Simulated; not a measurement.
Run report: AlH$_{2}$ClF, molecular dynamics (part 1 of 3)

The run: molecular dynamics of AlH$_{2}$ClF, multiplicity 2. Method and program: UKS LDA/def2-SVP.

It belongs to a series of runs on one base structure; here: dynamics from the highest image of the converged band. Figures and captions count atoms from 1; the log counts them from 0 in places.

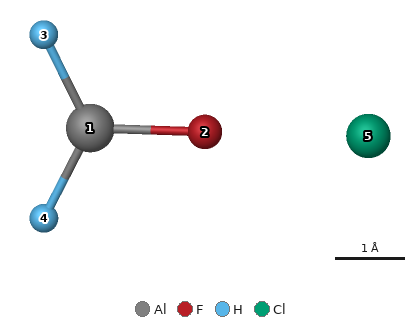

**Figure 1.** The starting structure (ball-and-stick view, seen at a tilt; atoms are numbered from 1 in the order of the input). Sticks mark near contacts. Bond lengths as drawn: Al–F 1.68 Å and Al–H 1.59 Å.

**Input**
```yaml
crystal:
  periodic: [false, false, false]
  atoms:
    - { symbol: Al, position_ang: [-0.017781, 0.128515, -0.042909] }
    - { symbol: F, position_ang: [0.006413, -0.095454, 1.619313] }
    - { symbol: H, position_ang: [1.261415, 0.84959, -0.649469] }
    - { symbol: H, position_ang: [-1.316542, -0.411004, -0.782054] }
    - { symbol: Cl, position_ang: [0.066495, -0.471646, 3.975119] }
magnetization:
  spin_polarized: true
  initial_magnetization: 1
basis:
  gaussian: { orbitals: def2-SVP }
hamiltonian:
  xc: lda
md:
  timestep: 0.5
  n_steps: 200
  ensemble: nve
  temperature: 100.0
  initial_velocities: maxwell_boltzmann
  seed: 4169
```

Run as:
```bash
dft run input.yaml --threads 1 --pin off --max-ram 2048MiB --backend cpu --events-out ev --progress --plain --runs-dir out
```

**What the program printed**
```
Engine: dft, aarch64-unknown-linux-gnu
Functional definition: SPW92
  exchange = slater_x
  correlation = pw_c
652 factors; their error is unknown
mean field evaluation 1: about -21770.7369 eV, gradient 2.4e1 eV
mean field evaluation 2: about -21757.2187 eV, gradient 6.9e1 eV
mean field evaluation 4: about -21772.8436 eV, gradient 1.5e0 eV
mean field evaluation 8: about -21772.8176 eV, gradient 2.5e-2 eV
mean field evaluation 16: about -21772.1058 eV, gradient 5.3e0 eV
mean field evaluation 32: about -21772.2630 eV, gradient 2.0e-1 eV
mean field -21772.81763937 eV, -800.1362901009 hartree, gradient 2.8e-5 eV, S^2 0.750690; 6 other end points of the search recorded, 0 dependent functions left out
the calculation of the forces begins
reference -21772.81767411 eV, -800.1362913778 hartree; 21, 20 occupied and 39, 40 virtual orbitals, 652 factors
md step     0: t =     0.00 fs  T =   100.0 K  F+E_penalty+E_count = -21772.81763937 eV  E_kin = 0.038778 eV  conserved = -21772.77886137 eV  (97 SCF iters)
these checks for a lower state are left out or cut short: starts, cluster_reference, orbital_swaps, neighbouring_geometries, increment
652 factors; their error is unknown
mean field -21772.81729441 eV, -800.1362774239 hartree, gradient 8.9e-6 eV, S^2 0.750689; 0 other end points of the search recorded, 0 dependent functions left out
the calculation of the forces begins
reference -21772.81732914 eV, -800.1362787004 hartree; 21, 20 occupied and 39, 40 virtual orbitals, 652 factors
md step     1: t =     0.50 fs  T =    99.1 K  F+E_penalty+E_count = -21772.81729441 eV  E_kin = 0.038435 eV  conserved = -21772.77885901 eV  (28 SCF iters)
[... from here on the SCF iterations and repeated set-up lines of each step are left out, up to the last step ...]
md step     2: t =     1.00 fs  T =    96.4 K  F+E_penalty+E_count = -21772.81624017 eV  E_kin = 0.037388 eV  conserved = -21772.77885250 eV  (28 SCF iters)
md step     3: t =     1.50 fs  T =    92.2 K  F+E_penalty+E_count = -21772.81457940 eV  E_kin = 0.035737 eV  conserved = -21772.77884279 eV  (28 SCF iters)
md step     4: t =     2.00 fs  T =    86.7 K  F+E_penalty+E_count = -21772.81246607 eV  E_kin = 0.033635 eV  conserved = -21772.77883110 eV  (28 SCF iters)
md step     5: t =     2.50 fs  T =    80.6 K  F+E_penalty+E_count = -21772.81008599 eV  E_kin = 0.031267 eV  conserved = -21772.77881879 eV  (28 SCF iters)
md step     6: t =     3.00 fs  T =    74.3 K  F+E_penalty+E_count = -21772.80763528 eV  E_kin = 0.028828 eV  conserved = -21772.77880717 eV  (27 SCF iters)
md step     7: t =     3.50 fs  T =    68.3 K  F+E_penalty+E_count = -21772.80529940 eV  E_kin = 0.026502 eV  conserved = -21772.77879740 eV  (27 SCF iters)
md step     8: t =     4.00 fs  T =    63.0 K  F+E_penalty+E_count = -21772.80323449 eV  E_kin = 0.024444 eV  conserved = -21772.77879038 eV  (27 SCF iters)
md step     9: t =     4.50 fs  T =    58.7 K  F+E_penalty+E_count = -21772.80155272 eV  E_kin = 0.022766 eV  conserved = -21772.77878672 eV  (27 SCF iters)
md step    10: t =     5.00 fs  T =    55.5 K  F+E_penalty+E_count = -21772.80031252 eV  E_kin = 0.021526 eV  conserved = -21772.77878669 eV  (27 SCF iters)
md step    11: t =     5.50 fs  T =    53.4 K  F+E_penalty+E_count = -21772.79951442 eV  E_kin = 0.020724 eV  conserved = -21772.77879017 eV  (27 SCF iters)
md step    12: t =     6.00 fs  T =    52.4 K  F+E_penalty+E_count = -21772.79910273 eV  E_kin = 0.020306 eV  conserved = -21772.77879673 eV  (27 SCF iters)
md step    13: t =     6.50 fs  T =    52.0 K  F+E_penalty+E_count = -21772.79897290 eV  E_kin = 0.020167 eV  conserved = -21772.77880561 eV  (27 SCF iters)
md step    14: t =     7.00 fs  T =    52.0 K  F+E_penalty+E_count = -21772.79898398 eV  E_kin = 0.020168 eV  conserved = -21772.77881572 eV  (27 SCF iters)
md step    15: t =     7.50 fs  T =    52.0 K  F+E_penalty+E_count = -21772.79897578 eV  E_kin = 0.020150 eV  conserved = -21772.77882582 eV  (27 SCF iters)
md step    16: t =     8.00 fs  T =    51.5 K  F+E_penalty+E_count = -21772.79878879 eV  E_kin = 0.019954 eV  conserved = -21772.77883460 eV  (27 SCF iters)
md step    17: t =     8.50 fs  T =    50.1 K  F+E_penalty+E_count = -21772.79828549 eV  E_kin = 0.019445 eV  conserved = -21772.77884077 eV  (27 SCF iters)
md step    18: t =     9.00 fs  T =    47.8 K  F+E_penalty+E_count = -21772.79737059 eV  E_kin = 0.018527 eV  conserved = -21772.77884327 eV  (27 SCF iters)
md step    19: t =     9.50 fs  T =    44.3 K  F+E_penalty+E_count = -21772.79600769 eV  E_kin = 0.017166 eV  conserved = -21772.77884142 eV  (27 SCF iters)
md step    20: t =    10.00 fs  T =    39.7 K  F+E_penalty+E_count = -21772.79422955 eV  E_kin = 0.015394 eV  conserved = -21772.77883510 eV  (27 SCF iters)
md step    21: t =    10.50 fs  T =    34.3 K  F+E_penalty+E_count = -21772.79213986 eV  E_kin = 0.013315 eV  conserved = -21772.77882480 eV  (27 SCF iters)
md step    22: t =    11.00 fs  T =    28.6 K  F+E_penalty+E_count = -21772.78990487 eV  E_kin = 0.011093 eV  conserved = -21772.77881166 eV  (27 SCF iters)
md step    23: t =    11.50 fs  T =    23.0 K  F+E_penalty+E_count = -21772.78773501 eV  E_kin = 0.008938 eV  conserved = -21772.77879727 eV  (28 SCF iters)
md step    24: t =    12.00 fs  T =    18.2 K  F+E_penalty+E_count = -21772.78585859 eV  E_kin = 0.007075 eV  conserved = -21772.77878378 eV  (27 SCF iters)
md step    25: t =    12.50 fs  T =    14.7 K  F+E_penalty+E_count = -21772.78448998 eV  E_kin = 0.005717 eV  conserved = -21772.77877310 eV  (26 SCF iters)
md step    26: t =    13.00 fs  T =    13.0 K  F+E_penalty+E_count = -21772.78379861 eV  E_kin = 0.005032 eV  conserved = -21772.77876687 eV  (23 SCF iters)
md step    27: t =    13.50 fs  T =    13.2 K  F+E_penalty+E_count = -21772.78388319 eV  E_kin = 0.005117 eV  conserved = -21772.77876609 eV  (22 SCF iters)
md step    28: t =    14.00 fs  T =    15.4 K  F+E_penalty+E_count = -21772.78475595 eV  E_kin = 0.005985 eV  conserved = -21772.77877094 eV  (23 SCF iters)
md step    29: t =    14.50 fs  T =    19.5 K  F+E_penalty+E_count = -21772.78634016 eV  E_kin = 0.007559 eV  conserved = -21772.77878069 eV  (26 SCF iters)
md step    30: t =    15.00 fs  T =    25.0 K  F+E_penalty+E_count = -21772.78848112 eV  E_kin = 0.009687 eV  conserved = -21772.77879392 eV  (26 SCF iters)
md step    31: t =    15.50 fs  T =    31.4 K  F+E_penalty+E_count = -21772.79096874 eV  E_kin = 0.012160 eV  conserved = -21772.77880870 eV  (28 SCF iters)
md step    32: t =    16.00 fs  T =    38.0 K  F+E_penalty+E_count = -21772.79356760 eV  E_kin = 0.014745 eV  conserved = -21772.77882309 eV  (28 SCF iters)
md step    33: t =    16.50 fs  T =    44.4 K  F+E_penalty+E_count = -21772.79604869 eV  E_kin = 0.017214 eV  conserved = -21772.77883510 eV  (28 SCF iters)
md step    34: t =    17.00 fs  T =    50.0 K  F+E_penalty+E_count = -21772.79821896 eV  E_kin = 0.019376 eV  conserved = -21772.77884340 eV  (28 SCF iters)
md step    35: t =    17.50 fs  T =    54.4 K  F+E_penalty+E_count = -21772.79994312 eV  E_kin = 0.021096 eV  conserved = -21772.77884728 eV  (27 SCF iters)
md step    36: t =    18.00 fs  T =    57.5 K  F+E_penalty+E_count = -21772.80115593 eV  E_kin = 0.022309 eV  conserved = -21772.77884661 eV  (27 SCF iters)
md step    37: t =    18.50 fs  T =    59.4 K  F+E_penalty+E_count = -21772.80186453 eV  E_kin = 0.023023 eV  conserved = -21772.77884187 eV  (28 SCF iters)
md step    38: t =    19.00 fs  T =    60.1 K  F+E_penalty+E_count = -21772.80214135 eV  E_kin = 0.023307 eV  conserved = -21772.77883397 eV  (28 SCF iters)
md step    39: t =    19.50 fs  T =    60.0 K  F+E_penalty+E_count = -21772.80210964 eV  E_kin = 0.023286 eV  conserved = -21772.77882412 eV  (28 SCF iters)
md step    40: t =    20.00 fs  T =    59.6 K  F+E_penalty+E_count = -21772.80192439 eV  E_kin = 0.023111 eV  conserved = -21772.77881366 eV  (27 SCF iters)
md step    41: t =    20.50 fs  T =    59.2 K  F+E_penalty+E_count = -21772.80175116 eV  E_kin = 0.022947 eV  conserved = -21772.77880389 eV  (27 SCF iters)
md step    42: t =    21.00 fs  T =    59.2 K  F+E_penalty+E_count = -21772.80174518 eV  E_kin = 0.022949 eV  conserved = -21772.77879595 eV  (27 SCF iters)
md step    43: t =    21.50 fs  T =    59.9 K  F+E_penalty+E_count = -21772.80203296 eV  E_kin = 0.023242 eV  conserved = -21772.77879073 eV  (27 SCF iters)
md step    44: t =    22.00 fs  T =    61.7 K  F+E_penalty+E_count = -21772.80269765 eV  E_kin = 0.023909 eV  conserved = -21772.77878884 eV  (27 SCF iters)
md step    45: t =    22.50 fs  T =    64.4 K  F+E_penalty+E_count = -21772.80376940 eV  E_kin = 0.024979 eV  conserved = -21772.77879053 eV  (27 SCF iters)
md step    46: t =    23.00 fs  T =    68.1 K  F+E_penalty+E_count = -21772.80522128 eV  E_kin = 0.026426 eV  conserved = -21772.77879568 eV  (28 SCF iters)
md step    47: t =    23.50 fs  T =    72.6 K  F+E_penalty+E_count = -21772.80697094 eV  E_kin = 0.028167 eV  conserved = -21772.77880383 eV  (27 SCF iters)
md step    48: t =    24.00 fs  T =    77.6 K  F+E_penalty+E_count = -21772.80888810 eV  E_kin = 0.030074 eV  conserved = -21772.77881421 eV  (27 SCF iters)
md step    49: t =    24.50 fs  T =    82.5 K  F+E_penalty+E_count = -21772.81080726 eV  E_kin = 0.031982 eV  conserved = -21772.77882574 eV  (28 SCF iters)
md step    50: t =    25.00 fs  T =    86.9 K  F+E_penalty+E_count = -21772.81254482 eV  E_kin = 0.033708 eV  conserved = -21772.77883717 eV  (29 SCF iters)
md step    51: t =    25.50 fs  T =    90.4 K  F+E_penalty+E_count = -21772.81391935 eV  E_kin = 0.035072 eV  conserved = -21772.77884715 eV  (29 SCF iters)
md step    52: t =    26.00 fs  T =    92.6 K  F+E_penalty+E_count = -21772.81477297 eV  E_kin = 0.035919 eV  conserved = -21772.77885438 eV  (29 SCF iters)
md step    53: t =    26.50 fs  T =    93.2 K  F+E_penalty+E_count = -21772.81499192 eV  E_kin = 0.036134 eV  conserved = -21772.77885779 eV  (29 SCF iters)
md step    54: t =    27.00 fs  T =    92.0 K  F+E_penalty+E_count = -21772.81452326 eV  E_kin = 0.035667 eV  conserved = -21772.77885671 eV  (29 SCF iters)
md step    55: t =    27.50 fs  T =    89.1 K  F+E_penalty+E_count = -21772.81338532 eV  E_kin = 0.034534 eV  conserved = -21772.77885100 eV  (29 SCF iters)
md step    56: t =    28.00 fs  T =    84.7 K  F+E_penalty+E_count = -21772.81166959 eV  E_kin = 0.032828 eV  conserved = -21772.77884115 eV  (29 SCF iters)
md step    57: t =    28.50 fs  T =    79.2 K  F+E_penalty+E_count = -21772.80953265 eV  E_kin = 0.030704 eV  conserved = -21772.77882830 eV  (29 SCF iters)
md step    58: t =    29.00 fs  T =    73.1 K  F+E_penalty+E_count = -21772.80717810 eV  E_kin = 0.028364 eV  conserved = -21772.77881401 eV  (29 SCF iters)
md step    59: t =    29.50 fs  T =    67.1 K  F+E_penalty+E_count = -21772.80483088 eV  E_kin = 0.026031 eV  conserved = -21772.77880036 eV  (27 SCF iters)
md step    60: t =    30.00 fs  T =    61.7 K  F+E_penalty+E_count = -21772.80270643 eV  E_kin = 0.023917 eV  conserved = -21772.77878925 eV  (27 SCF iters)
md step    61: t =    30.50 fs  T =    57.2 K  F+E_penalty+E_count = -21772.80098059 eV  E_kin = 0.022198 eV  conserved = -21772.77878217 eV  (27 SCF iters)
md step    62: t =    31.00 fs  T =    54.1 K  F+E_penalty+E_count = -21772.79976502 eV  E_kin = 0.020985 eV  conserved = -21772.77878011 eV  (27 SCF iters)
md step    63: t =    31.50 fs  T =    52.4 K  F+E_penalty+E_count = -21772.79909227 eV  E_kin = 0.020309 eV  conserved = -21772.77878321 eV  (27 SCF iters)
md step    64: t =    32.00 fs  T =    51.9 K  F+E_penalty+E_count = -21772.79891362 eV  E_kin = 0.020123 eV  conserved = -21772.77879079 eV  (27 SCF iters)
md step    65: t =    32.50 fs  T =    52.4 K  F+E_penalty+E_count = -21772.79910980 eV  E_kin = 0.020308 eV  conserved = -21772.77880145 eV  (27 SCF iters)
md step    66: t =    33.00 fs  T =    53.4 K  F+E_penalty+E_count = -21772.79951244 eV  E_kin = 0.020699 eV  conserved = -21772.77881341 eV  (28 SCF iters)
md step    67: t =    33.50 fs  T =    54.4 K  F+E_penalty+E_count = -21772.79993222 eV  E_kin = 0.021107 eV  conserved = -21772.77882484 eV  (28 SCF iters)
md step    68: t =    34.00 fs  T =    55.1 K  F+E_penalty+E_count = -21772.80018834 eV  E_kin = 0.021354 eV  conserved = -21772.77883386 eV  (95 SCF iters)
md step    69: t =    34.50 fs  T =    54.9 K  F+E_penalty+E_count = -21772.80013566 eV  E_kin = 0.021296 eV  conserved = -21772.77883943 eV  (28 SCF iters)
md step    70: t =    35.00 fs  T =    53.7 K  F+E_penalty+E_count = -21772.79968364 eV  E_kin = 0.020843 eV  conserved = -21772.77884085 eV  (28 SCF iters)
md step    71: t =    35.50 fs  T =    51.5 K  F+E_penalty+E_count = -21772.79880712 eV  E_kin = 0.019969 eV  conserved = -21772.77883810 eV  (28 SCF iters)
md step    72: t =    36.00 fs  T =    48.3 K  F+E_penalty+E_count = -21772.79754698 eV  E_kin = 0.018715 eV  conserved = -21772.77883169 eV  (28 SCF iters)
md step    73: t =    36.50 fs  T =    44.3 K  F+E_penalty+E_count = -21772.79600236 eV  E_kin = 0.017180 eV  conserved = -21772.77882257 eV  (27 SCF iters)
md step    74: t =    37.00 fs  T =    40.0 K  F+E_penalty+E_count = -21772.79431613 eV  E_kin = 0.015504 eV  conserved = -21772.77881191 eV  (28 SCF iters)
md step    75: t =    37.50 fs  T =    35.7 K  F+E_penalty+E_count = -21772.79265625 eV  E_kin = 0.013855 eV  conserved = -21772.77880100 eV  (28 SCF iters)
md step    76: t =    38.00 fs  T =    32.0 K  F+E_penalty+E_count = -21772.79119532 eV  E_kin = 0.012404 eV  conserved = -21772.77879104 eV  (28 SCF iters)
md step    77: t =    38.50 fs  T =    29.2 K  F+E_penalty+E_count = -21772.79009098 eV  E_kin = 0.011308 eV  conserved = -21772.77878316 eV  (29 SCF iters)
md step    78: t =    39.00 fs  T =    27.6 K  F+E_penalty+E_count = -21772.78946844 eV  E_kin = 0.010690 eV  conserved = -21772.77877816 eV  (28 SCF iters)
md step    79: t =    39.50 fs  T =    27.4 K  F+E_penalty+E_count = -21772.78940718 eV  E_kin = 0.010631 eV  conserved = -21772.77877657 eV  (28 SCF iters)
md step    80: t =    40.00 fs  T =    28.8 K  F+E_penalty+E_count = -21772.78993244 eV  E_kin = 0.011154 eV  conserved = -21772.77877859 eV  (28 SCF iters)
md step    81: t =    40.50 fs  T =    31.5 K  F+E_penalty+E_count = -21772.79101206 eV  E_kin = 0.012228 eV  conserved = -21772.77878405 eV  (28 SCF iters)
md step    82: t =    41.00 fs  T =    35.5 K  F+E_penalty+E_count = -21772.79255910 eV  E_kin = 0.013767 eV  conserved = -21772.77879246 eV  (28 SCF iters)
md step    83: t =    41.50 fs  T =    40.3 K  F+E_penalty+E_count = -21772.79443990 eV  E_kin = 0.015637 eV  conserved = -21772.77880300 eV  (29 SCF iters)
md step    84: t =    42.00 fs  T =    45.6 K  F+E_penalty+E_count = -21772.79648720 eV  E_kin = 0.017673 eV  conserved = -21772.77881460 eV  (27 SCF iters)
md step    85: t =    42.50 fs  T =    50.8 K  F+E_penalty+E_count = -21772.79851740 eV  E_kin = 0.019691 eV  conserved = -21772.77882601 eV  (27 SCF iters)
md step    86: t =    43.00 fs  T =    55.5 K  F+E_penalty+E_count = -21772.80035060 eV  E_kin = 0.021515 eV  conserved = -21772.77883592 eV  (27 SCF iters)
md step    87: t =    43.50 fs  T =    59.3 K  F+E_penalty+E_count = -21772.80183144 eV  E_kin = 0.022988 eV  conserved = -21772.77884309 eV  (27 SCF iters)
md step    88: t =    44.00 fs  T =    61.9 K  F+E_penalty+E_count = -21772.80284856 eV  E_kin = 0.024002 eV  conserved = -21772.77884652 eV  (27 SCF iters)
md step    89: t =    44.50 fs  T =    63.2 K  F+E_penalty+E_count = -21772.80335010 eV  E_kin = 0.024504 eV  conserved = -21772.77884566 eV  (27 SCF iters)
md step    90: t =    45.00 fs  T =    63.2 K  F+E_penalty+E_count = -21772.80335242 eV  E_kin = 0.024512 eV  conserved = -21772.77884045 eV  (27 SCF iters)
md step    91: t =    45.50 fs  T =    62.2 K  F+E_penalty+E_count = -21772.80294031 eV  E_kin = 0.024109 eV  conserved = -21772.77883149 eV  (27 SCF iters)
md step    92: t =    46.00 fs  T =    60.4 K  F+E_penalty+E_count = -21772.80225740 eV  E_kin = 0.023437 eV  conserved = -21772.77881996 eV  (27 SCF iters)
md step    93: t =    46.50 fs  T =    58.5 K  F+E_penalty+E_count = -21772.80148705 eV  E_kin = 0.022680 eV  conserved = -21772.77880745 eV  (27 SCF iters)
md step    94: t =    47.00 fs  T =    56.8 K  F+E_penalty+E_count = -21772.80082644 eV  E_kin = 0.022030 eV  conserved = -21772.77879601 eV  (27 SCF iters)
md step    95: t =    47.50 fs  T =    55.9 K  F+E_penalty+E_count = -21772.80045631 eV  E_kin = 0.021669 eV  conserved = -21772.77878738 eV  (27 SCF iters)
md step    96: t =    48.00 fs  T =    56.0 K  F+E_penalty+E_count = -21772.80051281 eV  E_kin = 0.021730 eV  conserved = -21772.77878297 eV  (27 SCF iters)
md step    97: t =    48.50 fs  T =    57.5 K  F+E_penalty+E_count = -21772.80106527 eV  E_kin = 0.022282 eV  conserved = -21772.77878359 eV  (27 SCF iters)
md step    98: t =    49.00 fs  T =    60.1 K  F+E_penalty+E_count = -21772.80210440 eV  E_kin = 0.023315 eV  conserved = -21772.77878911 eV  (27 SCF iters)
md step    99: t =    49.50 fs  T =    63.8 K  F+E_penalty+E_count = -21772.80354328 eV  E_kin = 0.024745 eV  conserved = -21772.77879870 eV  (27 SCF iters)
md step   100: t =    50.00 fs  T =    68.1 K  F+E_penalty+E_count = -21772.80523059 eV  E_kin = 0.026420 eV  conserved = -21772.77881090 eV  (27 SCF iters)
md step   101: t =    50.50 fs  T =    72.6 K  F+E_penalty+E_count = -21772.80697393 eV  E_kin = 0.028150 eV  conserved = -21772.77882393 eV  (28 SCF iters)
md step   102: t =    51.00 fs  T =    76.7 K  F+E_penalty+E_count = -21772.80856829 eV  E_kin = 0.029733 eV  conserved = -21772.77883577 eV  (28 SCF iters)
md step   103: t =    51.50 fs  T =    79.9 K  F+E_penalty+E_count = -21772.80982607 eV  E_kin = 0.030981 eV  conserved = -21772.77884487 eV  (26 SCF iters)
md step   104: t =    52.00 fs  T =    81.9 K  F+E_penalty+E_count = -21772.81060216 eV  E_kin = 0.031752 eV  conserved = -21772.77885013 eV  (28 SCF iters)
md step   105: t =    52.50 fs  T =    82.4 K  F+E_penalty+E_count = -21772.81081204 eV  E_kin = 0.031961 eV  conserved = -21772.77885101 eV  (28 SCF iters)
md step   106: t =    53.00 fs  T =    81.5 K  F+E_penalty+E_count = -21772.81044040 eV  E_kin = 0.031593 eV  conserved = -21772.77884759 eV  (27 SCF iters)
md step   107: t =    53.50 fs  T =    79.2 K  F+E_penalty+E_count = -21772.80954021 eV  E_kin = 0.030700 eV  conserved = -21772.77884047 eV  (28 SCF iters)
```

The LDA/def2-SVP dynamics run behind this (5 atoms in its input) took 3.6 min on one thread of Arm Neoverse V1, with a peak memory of 0.11 GiB. The host was shared, so the time is rough. The program was a development build.
